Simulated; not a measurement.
CH$_{5}$BBrN

Input file:

```
crystal:
  periodic: [false, false, false]
  atoms:
    - {symbol: B, position_ang: [-1.057646, -0.682312, 0.685915]}
    - {symbol: Br, position_ang: [-0.035850, -2.745205, -0.935263]}
    - {symbol: N, position_ang: [-0.136082, -0.004279, 0.117614]}
    - {symbol: C, position_ang: [0.598578, 1.199295, -0.101844]}
    - {symbol: H, position_ang: [0.163879, -1.097046, -0.529933]}
    - {symbol: H, position_ang: [-1.928125, -1.216179, 1.260278]}
    - {symbol: H, position_ang: [0.216557, 2.009900, 0.520020]}
    - {symbol: H, position_ang: [1.652903, 1.040900, 0.133636]}
    - {symbol: H, position_ang: [0.525785, 1.494826, -1.150423]}
basis:
  gaussian: {orbitals: def2-TZVPP}
hamiltonian: {xc: pbe0, dispersion: d4}
output: {orbitals: {seedname: orbitals}}
```

Command:

```sh
dft run in.yaml --threads 4 --pin off --events-out ev --progress --plain --max-ram 9574MiB
```

A transition-state structure; geometry: PBE0-D4/def2-TZVP.

Level of theory: RKS PBE0-D4/def2-TZVPP.

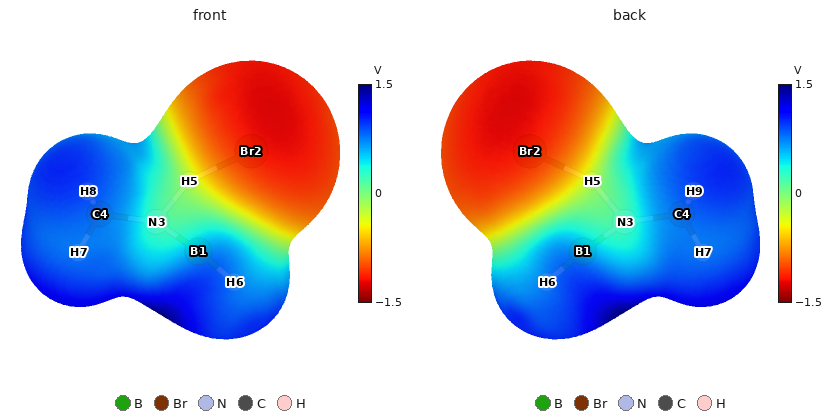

Figure 1. The electrostatic potential painted on the density surface at 0.001 e/bohr³, seen from the front and from behind; the colour scale runs from red (negative) to blue (positive).

Question: Describe the electrostatic potential map.

Answer: The most negative region (about −1.2 V, or −28 kcal/mol for a unit charge) lies over Br2, the most positive (about +1.5 V, or +35 kcal/mol for a unit charge) over B1.

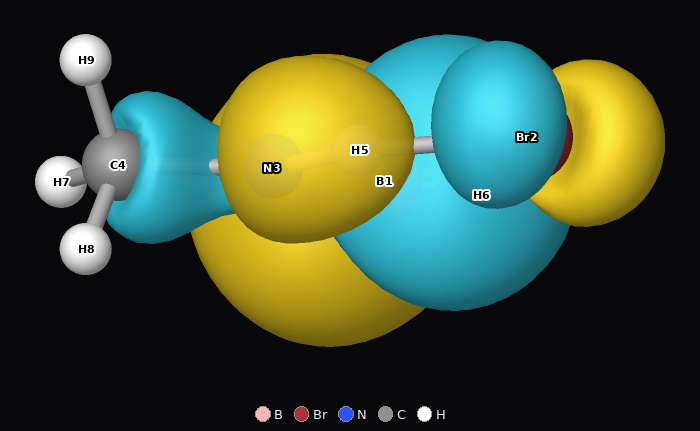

Figure 2. The LUMO at ±0.1 Å⁻³ᐟ² (yellow and cyan are the two phases), seen from one side.

Question: What is the character of this orbital?

Answer: Its weight (Hirshfeld) is mainly on B1 (about 55 %), Br2 (about 10 %), N3 (about 10 %) and H6 (about 10 %). Its energy is −1.31 eV.

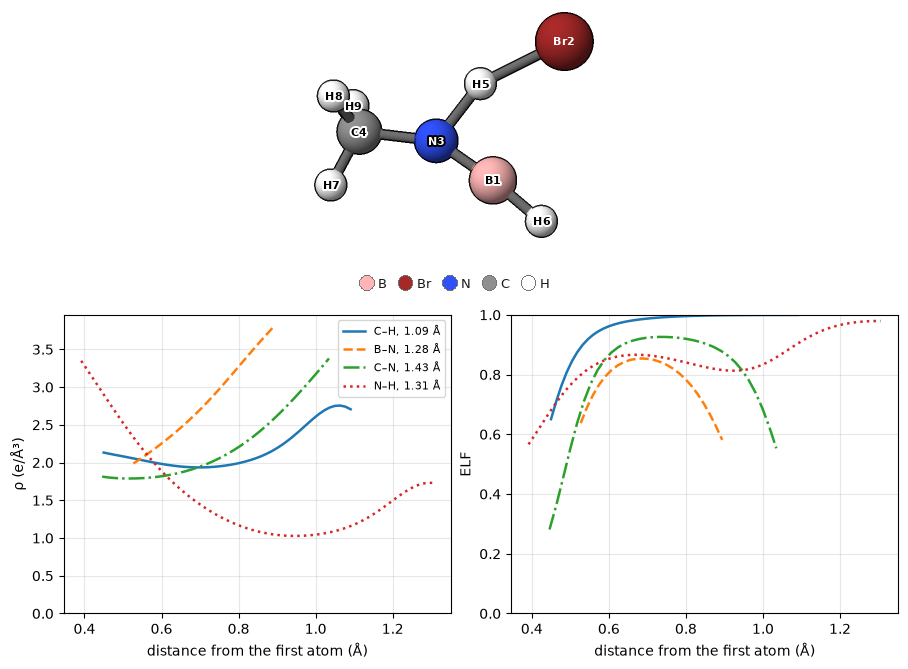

Figure 3. Total electron density and ELF along straight lines between neighbouring atoms. The curves leave out the atomic cores. The structure is drawn too.

Question: Compare the contacts.

Answer: C–H (1.09 Å): ρ is about 2 e/Å³ halfway; the ELF climbs to about 1 towards the hydrogen, as it does in any bond to H (a covalent bond by its length).
B–N (1.28 Å): the density is about 2.4 e/Å³ at the midpoint; the ELF peaks at about 0.85 between the atoms (a polar covalent bond).
C–N (1.43 Å): ρ is about 2 e/Å³ halfway; the ELF peaks at about 0.95 between the atoms; a covalent bond.
N3···H5 (1.31 Å): the density falls to about 1 e/Å³ on the way; the ELF climbs to about 0.95 towards the hydrogen.

Run time: the PBE0-D4/def2-TZVPP run behind this (9 atoms in its input) needed 2.5 s on 4 threads of Arm Neoverse V1. The host was shared with other jobs. The program was a development build.
